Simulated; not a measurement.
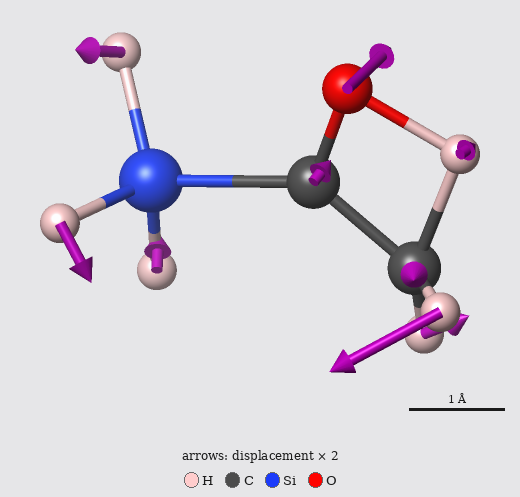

This is a constrained relaxation of C$_{2}$H$_{6}$OSi. The starting structure is drawn; purple arrows show the displacements, magnified 2 times. The two geometries are superimposed by the best rigid fit.

The picture is a ball-and-stick view, seen at a tilt.

The reaction that was planned forms H1–O5 and breaks H1–C2 (atoms numbered from 1 in input order).

The calculation used RKS PBE0-D4/def2-SVP.

The input:
```yaml
crystal:
  periodic: [false, false, false]
  atoms:
    - {symbol: H, position_ang: [-0.858600, 0.947000, -1.656100]}
    - {symbol: C, position_ang: [0.204400, -0.075700, -1.465900]}
    - {symbol: C, position_ang: [-0.253900, 0.306200, -0.199400]}
    - {symbol: Si, position_ang: [0.081400, -0.397600, 1.527100]}
    - {symbol: O, position_ang: [-1.073200, 1.295100, -0.342500]}
    - {symbol: H, position_ang: [0.590100, -1.069300, -1.660800]}
    - {symbol: H, position_ang: [0.776100, 0.685500, -1.988900]}
    - {symbol: H, position_ang: [1.058400, 0.487300, 2.164200]}
    - {symbol: H, position_ang: [-1.163000, -0.441400, 2.290400]}
    - {symbol: H, position_ang: [0.638300, -1.737100, 1.331900]}
basis:
  gaussian: {orbitals: def2-SVP}
hamiltonian: {xc: pbe0, dispersion: d4}
relax: {f_tol: 0.04, max_steps: 150, escape_saddle: false, constraints: [{distance: [0, 4]}, {distance: [0, 1]}]}
```

Launched with:
```bash
dft run in.yaml --threads 4 --pin off --events-out ev --progress --plain --max-ram 9574MiB
```

What happened in the run?

The largest move after the best rigid fit is that of H7, 0.67 Å. By element the largest moves are H 0.67 Å, O 0.59 Å, C 0.25 Å, Si 0.04 Å. Near-neighbour distances that change, for instance: C2–C3 1.400 → 1.478 Å, C3–O5 1.292 → 1.240 Å, Si4–H10 1.464 → 1.493 Å, C3–Si4 1.894 → 1.918 Å. Among the angles between lasting bonds that change: C3–C2–H6 122.0° → 114.9°, C2–C3–Si4 131.7° → 129.4°. Among other motions, groups turn about C3–Si4 by about 35°. Over 15 geometry steps the energy falls by 0.275 eV. The largest force component left free by the constraints goes from 1.3 to 0.033 eV/Å.

The PBE0-D4/def2-SVP run behind this (10 atoms in its input) took 14 s on 4 threads of Arm Neoverse V2. The host was shared, and the program was a development build.
